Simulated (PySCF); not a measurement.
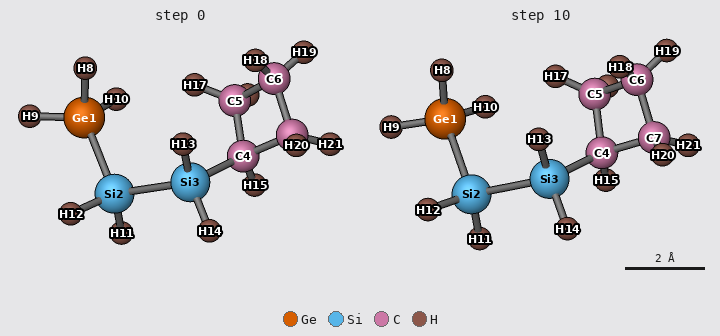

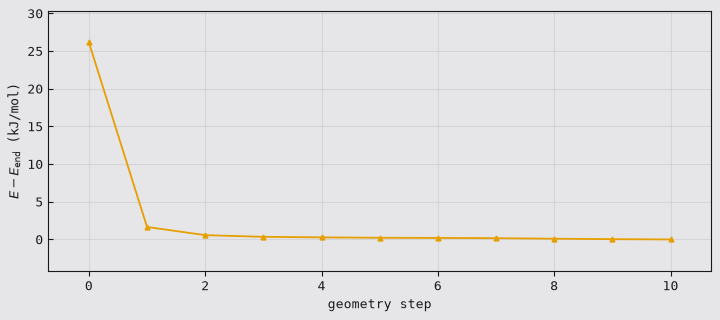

First and last geometry of a relaxation of C$_{4}$H$_{14}$GeSi$_{2}$, with the history of the run. Style: ball-and-stick. Shown at a tilt.

The start comes from GFN2-xTB. Its atoms were then displaced at random by about 0.01 Å.

The calculation used PySCF 2.14.0, density-fitted response routines, PBE0-D3(BJ)/def2-SVP geometry optimisation, gas phase. 

Q: What do the curves and the structures tell?

A: It converged. After 10 geometry steps the energy has fallen by 26.2 kJ/mol. The atom that moves furthest after the best rigid fit is an H atom (0.36 Å). By element the largest moves are H 0.36 Å, C 0.19 Å, Ge 0.13 Å, Si 0.11 Å. Some distances before and after: Ge–Si 2.332 → 2.385 Å, Ge–H 1.490 → 1.541 Å, H–Si 1.463 → 1.499 Å, C–C 1.527 → 1.553 Å. Bond angles that change, for instance: Si–Ge–H 119.2° → 111.3°, H–Ge–H 101.0° → 108.0°, H–Ge–H 101.8° → 108.2°.

| step | E − E(0), kJ/mol |
| --- | --- |
| 0 | 0.00 |
| 1 | -24.50 |
| 2 | -25.58 |
| 3 | -25.80 |
| 4 | -25.88 |
| 5 | -25.93 |
| 6 | -25.95 |
| 7 | -25.99 |
| 8 | -26.05 |
| 9 | -26.11 |
| 10 | -26.15 |

Run time: the PBE0-D3(BJ)/def2-SVP geometry optimisation behind this (21 atoms in its input) took 7.1 min of wall time on one thread of Arm Neoverse N1, with a peak memory of 0.99 GiB. The host was shared with other jobs.
